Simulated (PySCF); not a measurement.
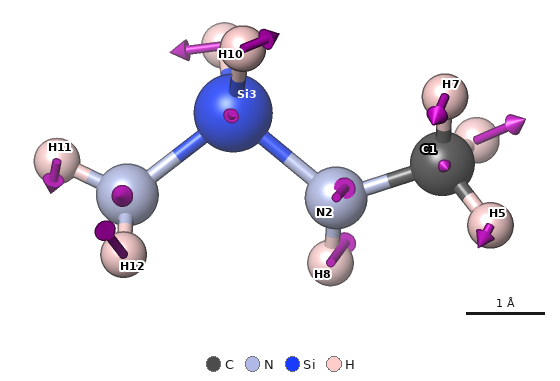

This is a relaxation of CH₈N₂Si. The starting structure is drawn; purple arrows show the displacements, 3 times their true length. The two geometries are superimposed by the best rigid fit.

The picture is a ball-and-stick view, seen face on.

The start comes from GFN2-xTB.

All numbers below come from PBE0-D3(BJ)/def2-SVP geometry optimisation, gas phase (PySCF). 

Q: Describe the change and its energy.

A: Over 7 geometry steps the energy falls by 3.11 kcal/mol. Largest force component: 0.84 eV/Å at the start, 0.014 eV/Å at the end. The atom that moves furthest after the best rigid fit is an H atom (0.36 Å). By element the largest moves are H 0.36 Å, N 0.26 Å, Si 0.08 Å, C 0.06 Å. Near-neighbour distances that change, for instance: H–Si 1.471 → 1.502 Å, C–H 1.088 → 1.102 Å, N–Si 1.718 → 1.725 Å, H–N 1.010 → 1.015 Å. Among the angles between lasting bonds that change: N–Si–N 102.8° → 107.8°, C–N–Si 122.7° → 126.4°, Si–N–H 117.4° → 121.1°. Among other motions, groups turn about N–Si by about 20°.

Timing: the PBE0-D3(BJ)/def2-SVP geometry optimisation behind this (12 atoms in its input) took 23 s of wall time on one thread (processor not recorded).
